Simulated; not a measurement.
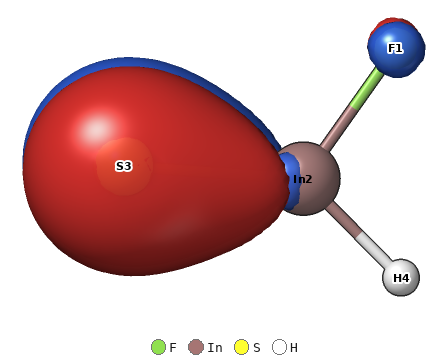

FHInS (charge −1). The HOMO−1 at ±0.1 Å⁻³ᐟ² (blue and red are the two phases), seen across its widest extent.

Core potentials replace the inner electrons of In.

All numbers below come from RKS PBE0-D4/def2-SVP.

What is the character of this orbital?

By Hirshfeld shares it lies mainly on S3 (about 80 %) and In2 (about 20 %); it changes sign across the molecular plane (π type). Its energy is −1.20 eV.

Run time: the PBE0-D4/def2-SVP relaxation behind this (4 atoms in its input) took 9.2 s of wall time on one thread of Arm Neoverse V1, with a peak memory of 0.13 GiB. The host was shared with other jobs. The program was a development build.
